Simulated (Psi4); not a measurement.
# LiI: energy and gradient calculation

LiI (Lithium Iodide), SMILES [Li][I], computed with HF/def2-SVPD, RHF, core potentials def2 (Psi4 1.11).

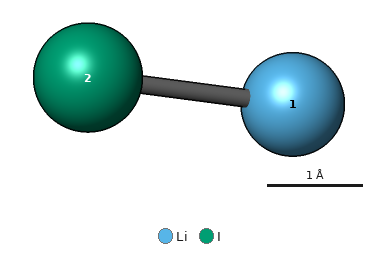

**Figure 1.** The structure as given in the input (ball-and-stick view, seen at a tilt; atoms are numbered from 1 in the order of the input). Sticks mark near contacts. Bond lengths as drawn: I–Li 2.39 Å.

## Input (ili.py)
```python
import psi4

psi4.set_memory('1600 MB')
psi4.set_num_threads(1)
psi4.set_output_file('run.log', False)

mol = psi4.geometry("""
Li     0.000000     0.000000     0.000000
I      0.000000     0.000000     2.391924
units angstrom
symmetry c1
""")

psi4.set_options({
    'basis': 'def2-SVPD',
    'scf_type': 'df',
    'orbital_optimizer_package': 'ooo',
})

e_tot = psi4.gradient("hf", molecule=mol)
print('gradient / Eh bohr^-1')
print(e_tot.np.round(6))
for k, v in sorted(psi4.core.scalar_variables().items()):
    print(f'{k:45s} {v:18.10f}')
```

Machine: 1 thread of Intel Xeon (Granite Rapids), 64 GiB of memory available, shared host.

Launched with:
```bash
python ili.py
```

## The program's output
```
[-0.         -0.         -0.00470276]]

    h
    h
    h

    -----------------------------------------------------------------------

    Memory:     1.5 GiB
    Threads:    1
                ecpint, einsums, f̶o̶r̶t̶e̶, gauxc, gcp, g̶d̶m̶a̶, geometric, g̶p̶u̶_̶d̶f̶c̶c̶,
                i̶n̶t̶e̶g̶r̶a̶t̶o̶r̶x̶x̶, i̶p̶i̶, libefp, m̶d̶i̶, m̶p̶2̶d̶, m̶r̶c̶c̶, ooo,
                o̶p̶e̶n̶f̶e̶r̶m̶i̶o̶n̶p̶s̶i̶4̶, pcmsolver, p̶s̶i̶4̶f̶o̶c̶k̶c̶i̶, p̶s̶i̶x̶a̶s̶,
                p̶y̶e̶i̶n̶s̶u̶m̶s̶, r̶e̶s̶p̶, s̶i̶m̶i̶n̶t̶, s̶n̶s̶m̶p̶2̶,
                v̶2̶r̶d̶m̶_̶c̶a̶s̶s̶c̶f̶

gradient() will perform analytic gradient computation.

   => Loading Basis Set <=

    Name: DEF2-SVPD
    Role: ORBITAL
    Keyword: BASIS

    !!!  WARNING: ECP capability is in beta. Please check occupations closely.  !!!

         ---------------------------------------------------------
                                   SCF
                              RHF Reference
                        1 Threads,   1525 MiB Core
         ---------------------------------------------------------

  ==> Geometry <==

    Molecular point group: c1
    Full point group: C_inf_v

    Geometry (in Angstrom), charge = 0, multiplicity = 1:

       Center              X                  Y                   Z               Mass
    ------------   -----------------  -----------------  -----------------  -----------------
         LI           0.000000000000     0.000000000000    -2.266612713866     7.016003436600
         I            0.000000000000     0.000000000000     0.125311286134   126.904471900000

  Running in c1 symmetry.

  Rotational constants: A = ************  B =      0.44318  C =      0.44318 [cm^-1]
  Rotational constants: A = ************  B =  13286.25885  C =  13286.25885 [MHz]
  Nuclear repulsion =   16.592622006489336

  Charge       = 0
  Multiplicity = 1
  Electrons    = 28
  Nalpha       = 14
  Nbeta        = 14

  ==> Algorithm <==

  SCF Algorithm Type is DF.
  DIIS enabled.
  MOM disabled.
  Fractional occupation disabled.
  Guess Type is SAD.
  Energy threshold   = 1.00e-08
  Density threshold  = 1.00e-08
  Integral threshold = 1.00e-12

  ==> Primary Basis <==

  Basis Set: DEF2-SVPD
    Blend: DEF2-SVPD
    Number of shells: 19
    Number of basis functions: 47
    Number of Cartesian functions: 50
    Spherical Harmonics?: true
    Max angular momentum: 2

  Core potential: DEF2-SVPD
    Number of shells: 4
    Number of ECP primitives: 29
    Number of ECP core electrons: 28
    Max angular momentum: 3

   => Loading Basis Set <=

    Name: (DEF2-SVPD AUX)
    Role: JKFIT
    Keyword: DF_BASIS_SCF

  ==> Integral Setup <==

  DFHelper Memory: AOs need 0.006 GiB; user supplied 1.118 GiB.
  SCF_SUBTYPE=INCORE selected. In-core MEM_DF algorithm will be used.
  Using in-core AOs.

  ==> MemDFJK: Density-Fitted J/K Matrices <==

    J tasked:                   Yes
    K tasked:                   Yes
    wK tasked:                   No
    Memory [MiB]:              1144
    Algorithm:                 Core
    Schwarz Cutoff:           1E-12
    Mask sparsity (%):       0.0000
    Fitting Condition:        1E-10

   => Auxiliary Basis Set <=

  Basis Set: (DEF2-SVPD AUX)
    Blend: DEF2-UNIVERSAL-JKFIT
    Number of shells: 63
    Number of basis functions: 269
    Number of Cartesian functions: 369
    Spherical Harmonics?: true
    Max angular momentum: 5

  Minimum eigenvalue in the overlap matrix is 5.1248150229E-03.
  Reciprocal condition number of the overlap matrix is 1.1815928322E-03.
    Using symmetric orthogonalization.

  ==> Pre-Iterations <==

  SCF Guess: Superposition of Atomic Densities via on-the-fly atomic UHF (no occupation information).

   -------------------------
    Irrep   Nso     Nmo
   -------------------------
     A         47      47
   -------------------------
    Total      47      47
   -------------------------

  ==> Iterations <==

                           Total Energy        Delta E     RMS |[F,P]|

   @DF-RHF iter SAD:  -301.28187490392293   -3.01282e+02   0.00000e+00
   @DF-RHF iter   1:  -303.88160738844510   -3.03882e+02   1.46925e-02 ADIIS+DIIS
   @DF-RHF iter   2:  -304.14583794759619   -2.64231e-01   7.03308e-03 ADIIS+DIIS
   @DF-RHF iter   3:  -304.18201041101133   -3.61725e-02   4.09945e-04 ADIIS+DIIS
   @DF-RHF iter   4:  -304.18220817579208   -1.97765e-04   7.51763e-05 ADIIS+DIIS
   @DF-RHF iter   5:  -304.18222039067848   -1.22149e-05   2.31807e-05 DIIS
   @DF-RHF iter   6:  -304.18222171862010   -1.32794e-06   5.15339e-06 DIIS
   @DF-RHF iter   7:  -304.18222186889022   -1.50270e-07   1.07148e-06 DIIS
   @DF-RHF iter   8:  -304.18222187456354   -5.67331e-09   3.75428e-07 DIIS
   @DF-RHF iter   9:  -304.18222187512185   -5.58316e-10   1.19697e-07 DIIS
   @DF-RHF iter  10:  -304.18222187518461   -6.27551e-11   1.73777e-08 DIIS
   @DF-RHF iter  11:  -304.18222187518677   -2.16005e-12   5.00667e-09 Converged
  Energy and wave function converged.

  ==> Post-Iterations <==

    Orbital Energies [Eh]
    ---------------------

    Doubly Occupied:

       1A     -7.662377     2A     -5.512552     3A     -5.509924
       4A     -5.509924     5A     -2.508309     6A     -2.206636
       7A     -2.205453     8A     -2.205453     9A     -2.202996
      10A     -2.202996    11A     -0.813581    12A     -0.352389
      13A     -0.319678    14A     -0.319678

    Virtual:

      15A     -0.015745    16A      0.037788    17A      0.037788
      18A      0.056170    19A      0.092316    20A      0.106203
      21A      0.123253    22A      0.123253    23A      0.157119
      24A      0.157119    25A      0.218161    26A      0.237523
      27A      0.237523    28A      0.252017    29A      0.279900
      30A      0.279900    31A      0.314431    32A      0.667450
      33A      0.732631    34A      0.732631    35A      0.742111
      36A      0.742111    37A      0.818217    38A      0.839221
      39A      0.839221    40A      0.856222    41A      0.856222
      42A      0.865089    43A      1.004250    44A     19.431395
      45A     19.431395    46A     19.774693    47A     56.927073

    Final Occupation by Irrep:
              A
    DOCC [    14 ]
    NA   [    14 ]
    NB   [    14 ]

  @DF-RHF Final Energy:  -304.18222187518643

   => Energetics <=

    Nuclear Repulsion Energy =             16.5926220064893357
    One-Electron Energy =                -562.4857935688521593
    Two-Electron Energy =                 241.7109496871763668
    Total Energy =                       -304.1822218751864284

Computation Completed

Properties will be evaluated at   0.000000,   0.000000,   0.000000 [a0]

Properties computed using the SCF density matrix

 Multipole Moments:

 ------------------------------------------------------------------------------------
     Multipole            Electronic (a.u.)      Nuclear  (a.u.)        Total (a.u.)
 ------------------------------------------------------------------------------------

 L = 1.  Multiply by 2.5417464519 to convert [e a0] to [Debye]
 Dipole X            :          0.0000000            0.0000000            0.0000000
 Dipole Y            :          0.0000000            0.0000000            0.0000000
 Dipole Z            :          3.8991265           -6.9297315           -3.0306050
 Magnitude           :                                                    3.0306050

 ------------------------------------------------------------------------------------

	total time  =          1 seconds =       0.02 minutes

         ------------------------------------------------------------
                                   SCF GRAD
         ------------------------------------------------------------

  ==> Geometry <==

    Molecular point group: c1
    Full point group: C_inf_v

    Geometry (in Angstrom), charge = 0, multiplicity = 1:

       Center              X                  Y                   Z               Mass
    ------------   -----------------  -----------------  -----------------  -----------------
         LI           0.000000000000     0.000000000000    -2.266612713866     7.016003436600
         I            0.000000000000     0.000000000000     0.125311286134   126.904471900000

  Nuclear repulsion =   16.592622006489336

  ==> Basis Set <==

  Basis Set: DEF2-SVPD
    Blend: DEF2-SVPD
    Number of shells: 19
    Number of basis functions: 47
    Number of Cartesian functions: 50
    Spherical Harmonics?: true
    Max angular momentum: 2

  Core potential: DEF2-SVPD
    Number of shells: 4
    Number of ECP primitives: 29
    Number of ECP core electrons: 28
    Max angular momentum: 3

  ==> DFJKGrad: Density-Fitted SCF Gradients <==

    Gradient:                    1
    J tasked:                  Yes
    K tasked:                  Yes
    wK tasked:                  No
    Integrals threads:           1
    Memory [MiB]:             1144
    Schwarz Cutoff:          1E-12
    Fitting Condition:       1E-10

   => Auxiliary Basis Set <=

  Basis Set: (DEF2-SVPD AUX)
    Blend: DEF2-UNIVERSAL-JKFIT
    Number of shells: 63
    Number of basis functions: 269
    Number of Cartesian functions: 369
    Spherical Harmonics?: true
    Max angular momentum: 5

  -Total Gradient:
     Atom            X                  Y                   Z
    ------   -----------------  -----------------  -----------------
       1        0.000000000003     0.000000000002     0.004702761152
       2       -0.000000000003    -0.000000000002    -0.004702761152

	total time  =          0 seconds =       0.00 minutes
```

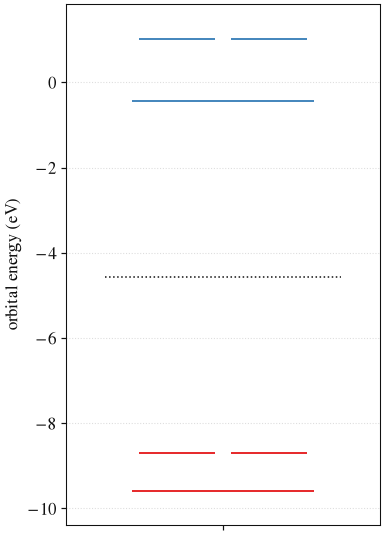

**Figure 2.** Orbital energies near the frontier; the dotted line parts filled from empty levels, and levels within 0.02 eV of each other stand side by side. Highest filled −8.70 eV, lowest empty −0.43 eV, 8.27 eV apart.

## Summary

| quantity | value |
| --- | --- |
| outcome | converged |
| total energy | −304.182222 hartree |
| basis functions | 47 |
| largest force | 0.242 eV/Å |
| HOMO | −8.70 eV |
| LUMO | −0.43 eV |
| dipole moment | 7.70 D |
| wall time | 1.7 s |
| peak memory | 0.17 GiB |
